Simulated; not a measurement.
## Ga₃HN₃ (charge +1): single-point calculation (part 1 of 3)

- system: Ga₃HN₃ (14 atoms in the cell, total charge +1)
- method: DFT, PBE, plane waves, PAW, spin-polarised

Figures and captions count atoms from 1; the log counts them from 0 in places.

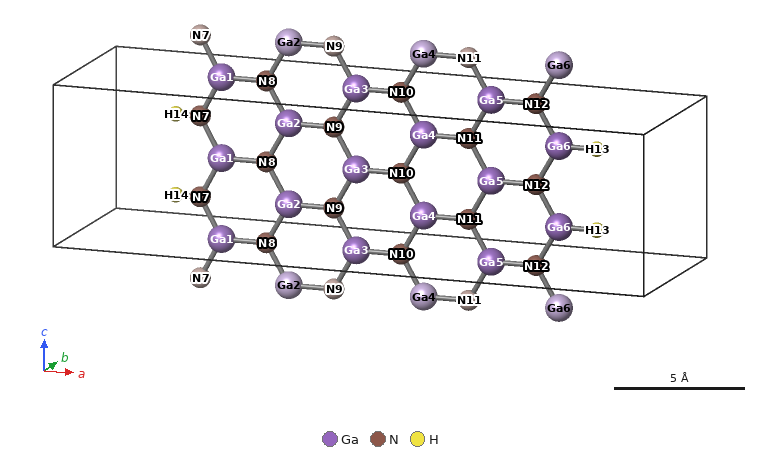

The structure as given in the input (ball-and-stick view of the 2 repeat of the cell, with the vacuum cut short, seen slightly off an axis; neighbours outside the cell are drawn fainter; atoms are numbered from 1 in the order of the input). An atom can appear more than once, as a periodic image.

Input
```yaml
crystal:
  lattice:
    - [26.4, 0.0, 0.0]
    - [0.0, 9.3, 0.0]
    - [0.0, 0.0, 3.2141770808]
  atoms:
    - { symbol: Ga, position: [0.2435084893, 0.5, 0.0], spin: 1.0 }
    - { symbol: Ga, position: [0.3487057783, 0.5, 0.5] }
    - { symbol: Ga, position: [0.4540127586, 0.5, 0.0] }
    - { symbol: Ga, position: [0.5593451077, 0.5, 0.5] }
    - { symbol: Ga, position: [0.6647347063, 0.5, 0.0] }
    - { symbol: Ga, position: [0.7707926066, 0.5, 0.5], spin: 1.0 }
    - { symbol: "N", position: [0.2104101654, 0.5, 0.5], spin: 1.0 }
    - { symbol: "N", position: [0.3136776299, 0.5, 0.0] }
    - { symbol: "N", position: [0.4190067544, 0.5, 0.5] }
    - { symbol: "N", position: [0.5243303739, 0.5, 0.0] }
    - { symbol: "N", position: [0.6296777379, 0.5, 0.5] }
    - { symbol: "N", position: [0.7351779706, 0.5, 0.0], spin: 1.0 }
    - { symbol: H, position: [0.8297142887, 0.5, 0.5] }
    - { symbol: H, position: [0.1719056324, 0.5, 0.5] }
basis:
  ecutwfc: 420
kpoints:
  mp_grid: { grid: [1, 1, 17] }
hamiltonian:
  xc: pbe
scf:
  occupations: { method: gaussian, width: 0.05 }
  lower_state_search: "off"
output:
  forces: true
  eigenvalues: true
  stress: true
magnetization:
  spin_polarized: true
total_charge: 1
```

Hardware: 4 threads of Intel Xeon (Granite Rapids), 32 GiB of memory available, shared host.

Run as:
```bash
dft run input.yaml --threads 4 --pin off --max-ram 11264MiB --backend cpu --events-out ev --progress --plain --runs-dir out
```

Log
```
Engine: dft, x86_64-unknown-linux-gnu
Pseudopotentials: kind: paw
Pseudopotential: Ga, paw, valence charge 13, recommended cutoff 420 eV (normal), Ga.paw
Pseudopotential: N, paw, valence charge 5, recommended cutoff 420 eV (normal), N.paw
Pseudopotential: H, paw, valence charge 1, recommended cutoff 420 eV (normal), H.paw
Functional definition: PBE
  parameter kappa = 0.804
  parameter beta = 0.06672455060314922
  exchange = pbe_x(kappa = kappa, mu = beta*pi^2/3)
  correlation = pbe_c(beta = beta)
Crystal: 14 atoms, lattice volume = 789.145 Å³
Basis set: ecut = 420 eV, 15489 PW (Γ), exchange–correlation on 360×128×48 points (8 copies of the dense FFT grid, shifted against one another)
Bands: 71, of which v1, the nominal top of the filled ones, is band 55 counted from 1 (54 counted from 0)
Symmetry: 4 space group operations
Space group: Pmm2 (ITA 25), of the structure as read, at distance tolerance 9.2e-5 Å
Magnetic group: BNS 25.57 (UNI 155), of the structure as read, at distance tolerance 9.2e-5 Å
k-points: 9 of 17
Non-local potential: Ga, projectors of the file, l = 0: 2, l = 1: 2, l = 2: 3, l = 3: 1
Non-local potential: N, projectors of the file, l = 0: 2, l = 1: 2, l = 2: 1
Non-local potential: H, projectors of the file, l = 0: 2, l = 1: 1
PAW form: soft (Blöchl's): semilocal exchange-correlation on the pseudo side does not see the compensation charge
PAW one-centre angular grid: Ga, 590 points (default); XC on 64 Gauss nodes
PAW one-centre angular grid: N, 110 points (default); XC on 64 Gauss nodes
PAW one-centre angular grid: H, 110 points (default); XC on 64 Gauss nodes
Initial density: superposition of atomic densities (neutral atoms scaled as one to the charged cell's electrons: chi_scale 0, normalization atom)
Starting moments: Σ|m| = 4 μB on 4 of 14 sites
Initial wavefunctions: pseudopotential atomic-orbital guess
Functional: x = pbe(κ = 0.804, μ = 0.2195149727645171), c = pbe(β = 0.06672455060314922)
```

Timing: the run behind this (14 atoms in its input) took 46 s of wall time on 4 threads of Intel Xeon 6975P-C (Granite Rapids). The machine was shared, so the time is rough. The program was a development build.
